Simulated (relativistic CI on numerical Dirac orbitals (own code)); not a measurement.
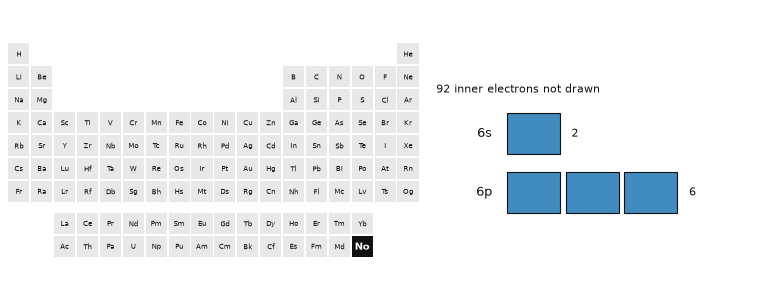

Left, the place of nobelium in the periodic table; right, the outer shells of the leading configuration of the lowest level: a box for each of the 2l + 1 orbitals, shaded by the share of the shell that is filled, with the electron count at the right.

**Relativistic CI calculation, with input and output: No²⁺**

No²⁺. Computed at this level: Dirac-Coulomb-Breit CI, KLI orbitals optimised for each configuration, model QED (radiative potential, 1s self-energy scaled to tabulated hydrogen-like ionisation energies), valence Slater integrals scaled by 0.85 (relativistic CI on numerical Dirac orbitals, in-house).

### Input file
```
atom No  Z=102  charge=2  electrons=100
nucleus A=259  rms_radius_fm=5.8989
hamiltonian dirac-coulomb  breit=on  qed=on  c_scale=1
orbitals kli  potential=per-configuration
slater_scale 0.85
correlation none
mixing on
configurations
  [Rn] 5f14
  [Rn] 5f13 7s
  [Rn] 5f13 6d
  [Rn] 5f13 7p
  [Rn] 5f13 8s
  [Xe] 4f14 5d10 5f14 6s2 6p5 6d
  [Rn] 5f13 6f
  [Rn] 5f13 7d
  [Rn] 5f13 8p
  [Rn] 5f13 9s
  [Rn] 5f13 8d
  [Rn] 5f13 9p
  [Rn] 5f13 7f
  [Rn] 5f13 5g
  [Xe] 4f14 5d10 5f14 6s2 6p5 6f
  [Xe] 4f14 5d10 5f14 6s2 6p5 7s
end
```

The run was one of a batch that the task file lists, launched with:
```bash
python <driver script> task.json out
```

The program writes its results to a structured record and prints no log; tables and figures of this report are taken from that record.

### The lowest 45 levels

```csv
Configuration,Level,E (cm⁻¹),LS purity (%),Landé g,Lifetime (s; – stable or not computed)
5f¹⁴ 6p⁶,¹S₀,0,100,–,–
5f¹³ 6p⁶ 7s,³F°₄,"28,630",99,1.249,–
5f¹³ 6p⁶ 7s,[(5f₇/₂)⁷ 7s] J = 3,"29,270",54,1.037,–
5f¹³ 6p⁶ 6d,³P°₂,"38,390",87,1.454,–
5f¹³ 6p⁶ 6d,[(5f₇/₂)⁷ 6d₃/₂] J = 5,"42,820",54,1.023,–
5f¹³ 6p⁶ 6d,[(5f₇/₂)⁷ 6d₃/₂] J = 3,"45,220",56,1.209,–
5f¹³ 6p⁶ 6d,³H°₆,"45,640",100,1.166,–
5f¹³ 6p⁶ 7s,³F°₂,"46,460",66,0.777,1.7×10⁻²
5f¹³ 6p⁶ 6d,[(5f₇/₂)⁷ 6d₃/₂] J = 4,"46,970",45,1.119,–
5f¹³ 6p⁶ 7s,[(5f₅/₂)⁵ 7s] J = 3,"47,600",52,1.058,1.1×10⁻²
5f¹³ 6p⁶ 6d,"J = 2 (odd, mixed)","48,000",38,0.917,–
5f¹³ 6p⁶ 6d,³P°₁,"48,350",71,1.276,3.5×10⁻⁸
5f¹³ 6p⁶ 6d,[(5f₇/₂)⁷ 6d₅/₂] J = 4,"50,200",46,1.105,–
5f¹³ 6p⁶ 6d,[(5f₇/₂)⁷ 6d₅/₂] J = 3,"50,740",44,1.090,–
5f¹³ 6p⁶ 6d,³G°₅,"51,180",87,1.174,–
5f¹³ 6p⁶ 6d,³P°₀,"59,530",100,–,1.8×10⁻²
5f¹³ 6p⁶ 6d,³H°₄,"60,640",85,0.830,1.2×10⁻²
5f¹³ 6p⁶ 6d,[(5f₅/₂)⁵ 6d₃/₂] J = 2,"62,810",42,0.930,1.1×10⁻²
5f¹³ 6p⁶ 6d,[(5f₅/₂)⁵ 6d₅/₂] J = 1,"64,400",75,0.737,9.6×10⁻⁸
5f¹³ 6p⁶ 6d,[(5f₅/₂)⁵ 6d₅/₂] J = 5,"65,240",45,1.035,9.6×10⁻³
5f¹³ 6p⁶ 6d,[(5f₅/₂)⁵ 6d₃/₂] J = 3,"66,500",60,0.860,9.7×10⁻³
5f¹³ 6p⁶ 7p,[(5f₇/₂)⁷ 7p₁/₂] J = 3,"66,590",63,1.227,2.1×10⁻⁹
5f¹³ 6p⁶ 6d,[(5f₅/₂)⁵ 6d₅/₂] J = 2,"66,640",51,0.916,1.1×10⁻²
5f¹³ 6p⁶ 7p,[(5f₇/₂)⁷ 7p₁/₂] J = 4,"66,890",44,1.073,2.1×10⁻⁹
5f¹³ 6p⁶ 6d,[(5f₅/₂)⁵ 6d₅/₂] J = 3,"68,690",44,0.990,5.8×10⁻³
5f¹³ 6p⁶ 6d,[(5f₅/₂)⁵ 6d₅/₂] J = 4,"69,480",54,1.044,5.3×10⁻³
5f¹³ 6p⁶ 6d,¹P°₁,"69,630",81,0.981,2.6×10⁻⁹
5f¹³ 6p⁶ 7p,³G₅,"79,640",100,1.200,9.0×10⁻¹⁰
5f¹³ 6p⁶ 7p,[(5f₇/₂)⁷ 7p₃/₂] J = 2,"79,840",51,1.056,9.2×10⁻¹⁰
5f¹³ 6p⁶ 7p,[(5f₇/₂)⁷ 7p₃/₂] J = 3,"80,580",41,1.114,9.3×10⁻¹⁰
5f¹³ 6p⁶ 7p,[(5f₇/₂)⁷ 7p₃/₂] J = 4,"81,240",75,1.189,9.2×10⁻¹⁰
5f¹³ 6p⁶ 7p,[(5f₅/₂)⁵ 7p₁/₂] J = 3,"84,920",74,0.816,2.1×10⁻⁹
5f¹³ 6p⁶ 7p,[(5f₅/₂)⁵ 7p₁/₂] J = 2,"85,420",40,0.918,2.1×10⁻⁹
5f¹³ 6p⁶ 7p,³D₁,"97,200",100,0.497,9.0×10⁻¹⁰
5f¹³ 6p⁶ 7p,[(5f₅/₂)⁵ 7p₃/₂] J = 4,"98,180",53,1.036,9.2×10⁻¹⁰
5f¹³ 6p⁶ 7p,[(5f₅/₂)⁵ 7p₃/₂] J = 2,"98,790",59,0.855,9.2×10⁻¹⁰
5f¹³ 6p⁶ 7p,[(5f₅/₂)⁵ 7p₃/₂] J = 3,"99,350",52,1.006,9.3×10⁻¹⁰
5f¹³ 6p⁶ 8s,³F°₄,"112,500",100,1.250,1.5×10⁻⁹
5f¹³ 6p⁶ 8s,[(5f₇/₂)⁷ 8s] J = 3,"112,700",56,1.035,1.5×10⁻⁹
5f¹³ 6p⁶ 7d,[(5f₇/₂)⁷ 7d₃/₂] J = 2,"120,000",75,1.405,9.4×10⁻¹⁰
5f¹³ 6p⁶ 7d,[(5f₇/₂)⁷ 7d₃/₂] J = 5,"120,500",50,1.026,9.6×10⁻¹⁰
5f¹³ 6p⁶ 7d,[(5f₇/₂)⁷ 7d₃/₂] J = 3,"121,000",52,1.192,9.8×10⁻¹⁰
5f¹³ 6p⁶ 7d,[(5f₇/₂)⁷ 7d₃/₂] J = 4,"121,400",43,1.098,1.0×10⁻⁹
5f¹³ 6p⁶ 7d,³H°₆,"121,800",100,1.166,1.2×10⁻⁹
5f¹³ 6p⁶ 7d,[(5f₇/₂)⁷ 7d₅/₂] J = 2,"122,100",56,1.052,1.2×10⁻⁹
```

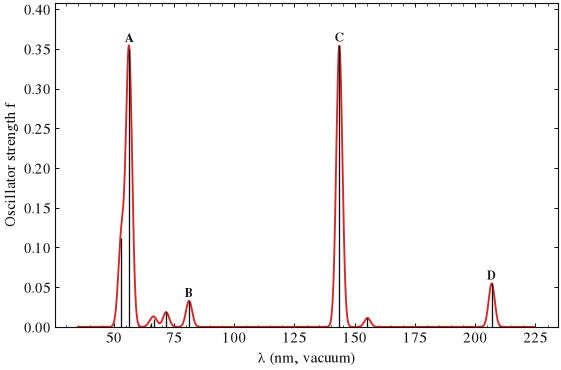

Absorption lines from the lowest level (oscillator strengths f) for No²⁺. The envelope is a Gaussian of full width 3 nm, scaled to the tallest stick. A: 5f¹⁴ 6p⁵ 7s [(6p₃/₂)³ 7s] J = 1 ← 5f¹⁴ 6p⁶ ¹S₀, 56.34 nm, f = 0.35; B: 5f¹³ 6p⁶ 7d [(5f₇/₂)⁷ 7d₅/₂] J = 1 ← 5f¹⁴ 6p⁶ ¹S₀, 81.26 nm, f = 0.033; C: 5f¹³ 6p⁶ 6d ¹P°₁ ← 5f¹⁴ 6p⁶ ¹S₀, 143.6 nm, f = 0.35; D: 5f¹³ 6p⁶ 6d ³P°₁ ← 5f¹⁴ 6p⁶ ¹S₀, 206.8 nm, f = 0.055. The strongest, C, lies in the vacuum ultraviolet region.

### Summary

```
           quantity                                                                 value
            outcome                                                             converged
       lowest level                                                          5f¹⁴ 6p⁶ ¹S₀
first excited level                                         5f¹³ 6p⁶ 7s ³F°₄, 28,625 cm⁻¹
  ionisation energy                                                             23.816 eV
    levels computed                                                                   217
     SCF iterations                                                                   173
           hardware  1 thread of Arm Neoverse N1, 98 GiB of memory available, shared host
          wall time                                                                 4.3 s
```

### Remarks

To bear in mind: near-neutral ion: configurations can be misplaced by up to about 10000 cm⁻¹, over 20000 where the f count changes; rates and lifetimes follow the computed energies and can be off by orders of magnitude; the fine structure of a weakly bound d or f electron outside closed shells is too small or inverted; only a limited list of configurations is included, so lower levels can be missing; only lines among the lowest 198 of 217 levels are drawn, so those from 5f¹⁴ 6p⁵ 6d and 5f¹⁴ 6p⁵ 7s are incomplete.
